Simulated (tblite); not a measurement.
Run report: C₂H₈OS₂Si₂, molecular dynamics (part 1 of 2)

- system: C₂H₈OS₂Si₂, SMILES [SiH3]O[SiH]1SCCS1
- method: GFN2-xTB Langevin dynamics, gas phase (tblite 0.8.0)

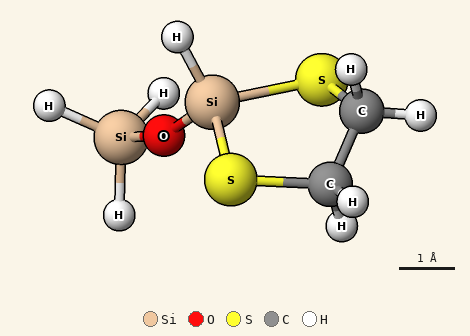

Fig. 1: The input geometry (ball-and-stick view, seen at a tilt). Bond lengths as drawn: C–C 1.51 Å, C–H 1.09 Å, C–S 1.83 Å, H–Si 1.45 to 1.46 Å, O–Si 1.60 to 1.63 Å and S–Si 2.14 Å.

## Summary

```csv
quantity,value
outcome,finished
mean temperature over the second half,410 K
trajectory,"41 frames kept, 1000 fs"
hardware,"1 CPU thread, shared host"
wall time,68 s
peak memory,0.18 GiB
```

## The input
```
{"job": {"kind": "md", "xc": "GFN2-xTB", "basis": "xTB", "temperature": 400, "steps": 2000, "every": 50}, "charge": 0, "multiplicity": 1}
Si     3.270700    -0.575386    -0.119633
O      1.779654     0.071109    -0.283248
Si     0.415630     0.767224     0.171709
S     -0.942786     1.030274    -1.457511
C     -2.238207    -0.082582    -0.798187
C     -2.315943    -0.014730     0.709602
S     -0.723639    -0.492404     1.465603
H      3.313064    -1.246690     1.175424
H      3.373230    -1.484741    -1.253957
H      4.180736     0.563954    -0.183878
H      0.694976     2.046260     0.796347
H     -3.177579     0.241228    -1.245195
H     -2.010310    -1.095111    -1.132225
H     -2.561259     0.992650     1.046571
H     -3.062679    -0.713066     1.086665
```

The first line tells a small driver script what to run in tblite; the rest is the geometry in Å.

Launch command:
```bash
OMP_NUM_THREADS=1 python <driver script> task.json out
```

## Output
```
t/fs     T/K      E/eV
    0.0   319.0   -613.38041
   25.0   165.3   -612.98429
   50.0   206.3   -613.08887
   75.0   289.1   -613.08227
  100.0   249.3   -613.09079
  125.0   229.5   -613.00010
  150.0   176.6   -612.91997
  175.0   315.9   -612.98171
  200.0   354.2   -613.10754
  225.0   329.1   -612.74092
  250.0   303.3   -612.71487
  275.0   303.5   -612.87178
  300.0   312.3   -612.80754
  325.0   350.1   -612.93889
  350.0   438.7   -612.89367
  375.0   401.5   -612.69664
  400.0   343.0   -612.68323
  425.0   401.6   -612.85702
  450.0   337.3   -612.78820
  475.0   376.6   -612.92562
  500.0   345.5   -612.85042
  525.0   354.4   -612.91565
  550.0   348.5   -612.96799
  575.0   364.3   -612.83046
  600.0   417.4   -613.06151
  625.0   389.3   -612.96645
  650.0   433.5   -613.02255
  675.0   408.2   -612.85669
  700.0   607.6   -612.94396
  725.0   461.8   -612.69281
  750.0   623.3   -612.96705
  775.0   456.1   -612.58392
  800.0   408.4   -612.75505
  825.0   362.5   -612.72836
  850.0   425.5   -612.69305
  875.0   330.3   -612.73799
  900.0   418.2   -612.77269
  925.0   458.2   -612.86948
  950.0   415.4   -612.72898
  975.0   268.2   -612.78905
 1000.0   320.0   -612.73223
```

## Trajectory as extended XYZ (Å, eV, eV/Å), 31 of the 41 frames kept, from step=0 to step=40
```
15
Properties=species:S:1:pos:R:3:forces:R:3 step=0 time_fs=0.0 energy=-613.38041 temperature=319.0
Si    3.2707   -0.5754   -0.1196    0.0048   0.0001   0.0038
O     1.7797    0.0711   -0.2832   -0.0022  -0.0029  -0.0024
Si    0.4156    0.7672    0.1717   -0.0068   0.0059  -0.0009
S    -0.9428    1.0303   -1.4575    0.0049   0.0002   0.0049
C    -2.2382   -0.0826   -0.7982   -0.0032  -0.0003   0.0030
C    -2.3159   -0.0147    0.7096    0.0034  -0.0031   0.0051
S    -0.7236   -0.4924    1.4656   -0.0078  -0.0025  -0.0032
H     3.3131   -1.2467    1.1754    0.0013  -0.0021  -0.0011
H     3.3732   -1.4847   -1.2540    0.0005  -0.0010  -0.0033
H     4.1807    0.5640   -0.1839    0.0004  -0.0034  -0.0017
H     0.6950    2.0463    0.7963   -0.0008   0.0076  -0.0014
H    -3.1776    0.2412   -1.2452   -0.0012   0.0023  -0.0079
H    -2.0103   -1.0951   -1.1322    0.0077   0.0010   0.0040
H    -2.5613    0.9926    1.0466   -0.0031  -0.0012  -0.0019
H    -3.0627   -0.7131    1.0867    0.0020  -0.0007   0.0029
15
Properties=species:S:1:pos:R:3:forces:R:3 step=1 time_fs=25.0 energy=-612.98429 temperature=165.3
Si    3.2600   -0.6009   -0.1468   -0.2443   0.7718   1.4233
O     1.7649    0.0380   -0.2971   -0.2202   0.4900   0.0777
Si    0.4632    0.8533    0.1505   -0.5080  -0.0932   1.6898
S    -0.9533    1.0114   -1.3998   -0.4041   0.3145  -1.0271
C    -2.2677   -0.1222   -0.8090   -0.6212   1.3317   0.9005
C    -2.3207    0.0129    0.6925   -0.7807  -0.4997   1.0124
S    -0.7480   -0.4863    1.4718    0.5240   0.6943  -0.5049
H     3.2272   -1.4968    0.9836    0.0070  -0.1795   0.3511
H     3.3670   -1.2860   -1.3401    0.2942  -0.9308  -1.7895
H     4.1621    0.5105    0.0780    0.1201   0.1797  -0.0195
H     0.6541    2.1933    0.8961    0.0050  -1.1946  -0.7569
H    -3.2623    0.1927   -1.1990    0.8614  -0.1856  -0.1484
H    -2.0137   -1.1118   -1.0682    0.1674  -1.0386  -0.5449
H    -2.5637    1.0343    1.0022    0.1655  -0.0397  -0.1058
H    -3.1035   -0.6451    1.1616    0.6340   0.3795  -0.5579
15
Properties=species:S:1:pos:R:3:forces:R:3 step=3 time_fs=75.0 energy=-613.08227 temperature=289.1
Si    3.0956   -0.6532   -0.1661    0.2526  -0.5332   0.0716
O     1.6737    0.1269   -0.3547   -0.6731   0.3277   0.2889
Si    0.3333    0.8747    0.1592   -0.4492  -1.1890  -0.1821
S    -1.1205    1.1443   -1.4377    0.8887   0.1078   0.4179
C    -2.2010   -0.1479   -0.7966   -0.5060   1.4520   1.1357
C    -2.3935   -0.0740    0.7046    0.4378   0.8866   0.4069
S    -0.8075   -0.3886    1.5803    0.2176   0.4586  -0.8215
H     3.0868   -1.5120    1.0539   -0.1116   0.3154  -0.4130
H     3.1792   -1.4920   -1.3974    0.0170   0.4141   0.4455
H     4.0510    0.4452    0.0215   -0.0445  -0.1565  -0.1419
H     0.5379    2.1281    0.7910    0.2827   0.5704   0.2386
H    -3.1461    0.0663   -1.2214   -1.1012   0.0436  -0.7146
H    -1.8575   -1.0825   -1.1049    0.6087  -1.4977  -0.3924
H    -2.8005    0.8802    1.1009    0.5127  -0.0852  -0.6450
H    -3.1345   -0.7721    1.0066   -0.3324  -1.1147   0.3054
15
Properties=species:S:1:pos:R:3:forces:R:3 step=4 time_fs=100.0 energy=-613.09079 temperature=249.3
Si    3.0150   -0.5962   -0.1479    0.9348   0.4225  -0.8940
O     1.6563    0.2252   -0.3362   -1.4971   0.7154  -0.1459
Si    0.2509    0.8760    0.1297    0.6979   0.4283   0.0304
S    -1.2064    1.2102   -1.3930    0.0438  -0.0007   0.1134
C    -2.2901   -0.1395   -0.8132    0.2860  -0.2326   0.8522
C    -2.4096   -0.1957    0.7160    0.2643  -0.1766  -0.6170
S    -0.8028   -0.3092    1.5512    0.3950  -0.0606  -0.1346
H     2.8943   -1.1396    1.1313    0.0903  -0.6746   1.3940
H     3.0618   -1.5057   -1.2461   -0.1126  -0.6613  -0.4991
H     4.0965    0.3466   -0.3909    0.0751   0.2074   0.2153
H     0.6131    2.1736    0.6793   -0.0960  -0.0715   0.0028
H    -3.2497   -0.0116   -1.3096    0.0474  -0.1412   0.1141
H    -1.7765   -1.0541   -1.0951   -0.2682  -0.2310  -0.4085
H    -2.9347    0.6116    1.1485   -0.4602   1.3010   0.1809
H    -2.9272   -1.0652    1.0641   -0.4004  -0.8246  -0.2041
15
Properties=species:S:1:pos:R:3:forces:R:3 step=5 time_fs=125.0 energy=-613.00010 temperature=229.5
Si    2.9675   -0.5738   -0.0630   -1.2610  -1.3822   1.1373
O     1.5906    0.3065   -0.3303   -0.0986  -0.0974   0.0941
Si    0.1918    0.9866    0.1056    0.6185   1.0180   0.6094
S    -1.3121    1.2126   -1.3645   -0.1788  -0.2510  -0.1521
C    -2.3330   -0.2165   -0.8189    0.0418  -0.7905  -0.0276
C    -2.4326   -0.3421    0.7094   -0.5580   0.5375  -0.4146
S    -0.8170   -0.2184    1.5257    0.0820  -0.6060   0.3885
H     2.9663   -1.0537    1.3971   -0.0688   0.3832  -0.9672
H     2.9729   -1.7909   -0.9166   -0.1391   0.5103   0.1185
H     3.9520    0.3880   -0.2941    1.0732   0.9396  -0.3270
H     0.3806    2.3637    0.7307    0.0481  -1.0323  -0.5384
H    -3.3289    0.0180   -1.2545    0.6174  -0.5641   0.2266
H    -1.8587   -1.1543   -1.2454   -0.7186   1.0122   0.2732
H    -3.0364    0.4792    1.0897    0.0091   0.3596   0.0217
H    -2.9635   -1.2374    1.0667    0.5328  -0.0370  -0.4424
15
Properties=species:S:1:pos:R:3:forces:R:3 step=7 time_fs=175.0 energy=-612.98171 temperature=315.9
Si    2.7855   -0.6151   -0.0566    0.7636   0.5885  -1.1094
O     1.5160    0.3663   -0.2048   -0.5248   0.4879  -0.4525
Si    0.1118    1.0946    0.0516    0.4815  -1.2957   0.2100
S    -1.4039    1.1860   -1.3733   -0.4998  -0.2375  -0.9441
C    -2.3025   -0.3353   -0.8169   -0.4163   1.8644  -0.5226
C    -2.4204   -0.3161    0.6392   -0.0629   0.3465   2.0069
S    -0.7920   -0.0732    1.5535   -1.1326  -0.4824  -0.0637
H     3.0022   -0.7254    1.3376    0.2795  -0.1210   0.9150
H     2.4274   -1.8474   -0.7016   -0.1029  -0.4893  -0.1972
H     3.7898    0.1603   -0.8543   -0.2586  -0.3988   0.4140
H     0.3714    2.3592    0.5373    0.3735   1.7173   0.4920
H    -3.2822   -0.2450   -1.2808   -0.0997  -0.1022  -0.0841
H    -1.8098   -1.1850   -1.1579    0.9614  -1.3499  -0.7434
H    -3.1268    0.4521    0.9993    0.4366  -0.1231  -0.1247
H    -2.7666   -1.2711    0.9993   -0.1982  -0.4047   0.2038
15
Properties=species:S:1:pos:R:3:forces:R:3 step=8 time_fs=200.0 energy=-613.10754 temperature=354.2
Si    2.7473   -0.6418   -0.1794   -0.5929  -0.7827   1.0850
O     1.4858    0.3623   -0.2653   -0.9108   1.0482  -0.0415
Si    0.1003    1.1406    0.0557    0.2241  -0.5588   0.0922
S    -1.4173    1.1594   -1.4592    0.0768  -0.4813   0.3858
C    -2.1626   -0.3464   -0.7370   -0.5848  -0.3673   0.1939
C    -2.4532   -0.2655    0.7701    0.5855   1.4301  -1.2613
S    -0.8540   -0.0581    1.5792    0.6102   0.1205   0.4380
H     3.2008   -0.6956    1.2131   -0.0473   0.0337  -0.0647
H     2.1279   -1.8753   -0.6050    0.0591  -0.4558  -0.1167
H     3.7202   -0.1384   -1.0465    0.9690   0.5863  -0.9359
H     0.3169    2.5217    0.3622    0.1951   0.2157   0.1834
H    -3.0694   -0.5717   -1.2836   -0.3676   0.2325  -0.1734
H    -1.5043   -1.1930   -0.9109    0.3222  -0.0105  -0.0534
H    -3.0385    0.6295    1.0276   -0.1376  -0.4435  -0.1496
H    -2.8978   -1.1761    1.0871   -0.4011  -0.5672   0.4182
15
Properties=species:S:1:pos:R:3:forces:R:3 step=9 time_fs=225.0 energy=-612.74092 temperature=329.1
Si    2.7226   -0.6675   -0.3456    0.2643  -0.6452  -0.6370
O     1.4562    0.3803   -0.4026    0.3771  -0.5654  -0.1954
Si    0.1274    1.1165    0.0642   -0.2622   1.1776   0.6956
S    -1.4224    1.1019   -1.4620    0.7326   1.1448  -0.4848
C    -2.1393   -0.3726   -0.8302    0.3089  -1.9728   1.5891
C    -2.4368   -0.1172    0.7037   -0.0103  -0.2334  -1.5856
S    -0.9030   -0.0219    1.6355    0.9533   0.3398  -0.4024
H     3.0959   -0.6688    1.0799   -0.0691  -0.1554  -0.3263
H     2.3888   -2.0920   -0.9590    0.1038   1.3700   0.6669
H     3.6972    0.0157   -1.2446   -0.3568  -0.2691   0.3589
H     0.5943    2.5180    0.4770   -0.6417  -1.1940  -0.3654
H    -2.9868   -0.7806   -1.4307    0.4496   0.7531   0.5983
H    -1.3158   -1.1474   -0.8666   -0.8752   0.3373  -0.0590
H    -2.8682    0.8837    0.7870   -0.6050  -0.4647   0.1591
H    -2.9788   -0.9582    1.1321   -0.3693   0.3772  -0.0118
15
Properties=species:S:1:pos:R:3:forces:R:3 step=11 time_fs=275.0 energy=-612.87178 temperature=303.5
Si    2.5574   -0.7376   -0.6539   -0.9004  -0.7856   0.1498
O     1.3650    0.3932   -0.5595    1.0400  -0.7687   0.0481
Si    0.1122    1.1186    0.0772   -0.7415  -0.5995   0.7047
S    -1.2827    1.0260   -1.4997   -0.8042   0.0064  -0.0053
C    -2.2627   -0.2920   -0.7044   -0.4803  -0.9824  -0.6654
C    -2.5795   -0.1959    0.7502    1.4949   1.0227   0.0218
S    -0.9709   -0.0176    1.6349    0.4535   0.6308  -0.2056
H     2.8778   -1.1320    0.7462   -0.1131   0.0614  -0.5192
H     1.9729   -1.8688   -1.5023    0.4205   0.6950   0.6020
H     3.5640    0.0378   -1.3054    0.5248   0.2059  -0.2931
H     0.6205    2.3638    0.5271   -0.0780   0.5841   0.2409
H    -3.2286   -0.3564   -1.1800   -0.3374   0.2577  -0.7343
H    -1.8094   -1.2814   -0.8524    0.4471   0.3413  -0.3308
H    -3.2336    0.6579    0.9437    0.0149  -0.4076   0.4031
H    -2.8740   -1.1799    1.0349   -0.9407  -0.2616   0.5831
15
Properties=species:S:1:pos:R:3:forces:R:3 step=12 time_fs=300.0 energy=-612.80754 temperature=312.3
Si    2.5316   -0.7615   -0.7310   -0.1693  -0.8153  -0.4056
O     1.4983    0.4516   -0.4420   -1.1493   0.8574   0.7973
Si    0.0849    1.1186    0.0986    0.9341  -1.8407  -0.2582
S    -1.2576    1.0287   -1.5030   -1.7010  -0.8885  -0.3799
C    -2.4236   -0.3530   -0.8318    2.3154  -0.8598  -0.4821
C    -2.4281   -0.3142    0.6712   -1.1404   1.8382   0.0257
S    -0.9274   -0.0162    1.6307    1.1740  -0.4410  -0.3107
H     2.7273   -1.5334    0.4974   -0.0184   0.1376  -0.0356
H     1.9579   -1.6204   -1.8007   -0.0034   0.1670   0.3213
H     3.6956   -0.1280   -1.2912    0.3412   0.3068   0.0297
H     0.1764    2.4567    0.4842    0.4296   1.1249   0.3788
H    -3.4179   -0.2989   -1.2599    0.1251   0.3908   0.0270
H    -1.9424   -1.3101   -1.1704   -0.3556   0.7587   0.0206
H    -2.9185    0.6588    0.9052   -0.6749  -0.8656   0.1262
H    -2.9315   -1.1854    1.0776   -0.1072   0.1295   0.1455
15
Properties=species:S:1:pos:R:3:forces:R:3 step=13 time_fs=325.0 energy=-612.93889 temperature=350.1
Si    2.4991   -0.7057   -0.7537    0.6300   0.2181   0.4025
O     1.6294    0.5733   -0.2639   -1.0657   0.3948   0.3569
Si    0.1381    1.0832    0.1356   -0.0596  -1.1890  -1.0103
S    -1.3425    0.9737   -1.4659    1.8122   1.7853  -0.4814
C    -2.2921   -0.3631   -0.9225   -1.7789  -1.1839   1.3354
C    -2.4905   -0.3737    0.6352    0.6737  -1.2194  -0.7729
S    -0.8764   -0.1175    1.5515   -0.4070  -0.7487  -0.0502
H     2.4985   -1.6793    0.3326   -0.0199  -0.1043  -0.0257
H     1.8436   -1.1637   -1.9415   -0.1116  -0.3233  -0.5327
H     3.7735    0.0017   -0.8845    0.0029  -0.2363  -0.1391
H     0.4079    2.3597    0.6170    0.0991   1.3029   0.3731
H    -3.2605   -0.1969   -1.4663    0.4615  -0.4541   0.7350
H    -1.8798   -1.3301   -1.2388    0.0374   0.1874   0.0494
H    -3.0584    0.4411    1.0142   -0.7924   0.4777  -0.0922
H    -2.9275   -1.3681    0.9409    0.5182   1.0929  -0.1478
15
Properties=species:S:1:pos:R:3:forces:R:3 step=15 time_fs=375.0 energy=-612.69664 temperature=401.5
Si    2.4384   -0.4588   -0.6585    0.6173  -1.0683  -1.5292
O     1.5427    0.5026    0.2705    0.7985  -0.1125  -0.0961
Si    0.0643    1.0269    0.2373   -2.2022   1.2974   0.6566
S    -1.3179    0.9970   -1.4535    0.9923   1.2034   0.0938
C    -2.0387   -0.5153   -0.9112   -0.6396  -1.1826  -1.0854
C    -2.4197   -0.5002    0.5088   -1.2096  -0.2032   2.2508
S    -0.9068   -0.3968    1.5388   -0.2115   0.4321  -0.1908
H     2.1275   -1.9414   -0.7363    0.0304   0.8143   0.4694
H     2.2218   -0.0556   -2.0767    0.0173   0.0407   0.3861
H     3.7323   -0.0483   -0.1829    0.3172  -0.1174   0.1708
H     0.0637    2.4714    0.6361    0.0991  -0.8809  -0.1518
H    -2.9226   -0.7376   -1.4833   -0.7475   0.3376  -0.5221
H    -1.3518   -1.2797   -1.2751    0.2638  -0.4367   0.8091
H    -3.1574    0.3113    0.8073    1.1463  -0.3139  -0.6485
H    -2.9804   -1.3970    0.8789    0.7283   0.1900  -0.6126
15
Properties=species:S:1:pos:R:3:forces:R:3 step=16 time_fs=400.0 energy=-612.68323 temperature=343.0
Si    2.4877   -0.4039   -0.7214   -0.2911  -0.1231   2.3941
O     1.4205    0.3869    0.2881   -0.6216   0.6544  -0.9264
Si   -0.0945    1.0917    0.4169    2.2998  -0.6764  -0.0869
S    -1.2669    1.0195   -1.3762   -0.5567  -0.6548   0.4693
C    -2.0639   -0.6562   -0.8896    1.1269   0.2585  -2.2803
C    -2.4229   -0.6551    0.5132   -0.1237   1.0584   1.7506
S    -0.9340   -0.4274    1.6047   -1.1505  -0.2813   0.1958
H     1.9085   -1.7469   -0.7796    0.1690   0.0036  -0.2531
H     2.5971    0.3616   -1.8926    0.0230   0.5378  -1.1763
H     3.7168   -0.3096    0.1193   -0.3949  -0.1392  -0.3717
H     0.2616    2.3300    1.0845   -0.4260  -0.0602  -0.2618
H    -2.9226   -0.8539   -1.5176   -0.4041   0.4908  -0.2228
H    -1.3080   -1.3546   -1.2855   -0.0643  -0.0496   0.8544
H    -3.1672    0.1286    0.7134    0.4702   0.5185  -0.0411
H    -2.9480   -1.4816    0.9147   -0.0560  -1.5372  -0.0437
15
Properties=species:S:1:pos:R:3:forces:R:3 step=17 time_fs=425.0 energy=-612.85702 temperature=401.6
Si    2.4545   -0.2959   -0.6592    1.4440  -0.5140  -0.0821
O     1.2660    0.4397    0.0853   -0.6379   0.9951   1.1903
Si   -0.1025    1.0873    0.5828   -0.8319  -1.5337  -1.1101
S    -1.2213    0.9717   -1.2881   -0.1061   0.4369   0.4570
C    -2.0549   -0.5846   -0.8979   -1.3286  -0.6728  -1.2790
C    -2.4635   -0.7495    0.5439    0.9453  -1.7290   0.0571
S    -1.0527   -0.4996    1.6866   -0.0400   0.3593   0.0612
H     1.9721   -1.5754   -1.1164   -0.0933  -0.4272  -0.0993
H     2.7045    0.5851   -1.7769    0.3072   0.1494  -0.2499
H     3.4606   -0.4059    0.4294   -0.1577   0.0182  -0.4515
H    -0.1562    2.3878    1.1058    0.1937   0.7906   0.4049
H    -2.9836   -0.5904   -1.5658    0.9307   0.0455   0.8414
H    -1.4383   -1.4277   -1.2761   -0.1065   0.4740   0.5039
H    -3.2988   -0.2258    0.8876   -0.9798   1.6810   0.1623
H    -2.7920   -1.7820    0.7620    0.4608  -0.0733  -0.4061
15
Properties=species:S:1:pos:R:3:forces:R:3 step=19 time_fs=475.0 energy=-612.92562 temperature=376.6
Si    2.5747   -0.0606   -0.6299    0.2605  -0.7932  -0.9475
O     1.3180    0.7066    0.0498    0.1108   0.2234   0.3770
Si   -0.1641    0.9354    0.5773   -0.9901  -0.1330  -0.6230
S    -1.4326    1.1012   -1.2123    0.6777  -0.5215   0.7862
C    -2.1504   -0.5342   -0.8862   -0.3778  -0.5183   1.4215
C    -2.5219   -0.7264    0.6015   -0.9646   0.0329   0.7221
S    -1.1054   -0.5955    1.7756    0.3562   0.1005  -0.9156
H     1.9451   -1.2554   -1.3389    0.4763   0.6919   0.3177
H     3.2373    0.8972   -1.5741   -0.4008  -0.3849   0.4997
H     3.4104   -0.5169    0.4811   -0.0338   0.1067  -0.0546
H    -0.4323    2.1785    1.2041    0.3140   0.6520   0.4386
H    -3.0549   -0.4914   -1.4609   -0.4989  -0.4548  -0.3362
H    -1.5290   -1.4053   -1.1444    0.0462   0.5999  -0.3457
H    -3.2369    0.0248    1.0151    0.3996  -0.2070  -0.7669
H    -3.0154   -1.7081    0.8350    0.6248   0.6054  -0.5732
```

Hardware: one thread of Intel Xeon at 2.5 GHz. The machine was shared with other jobs.
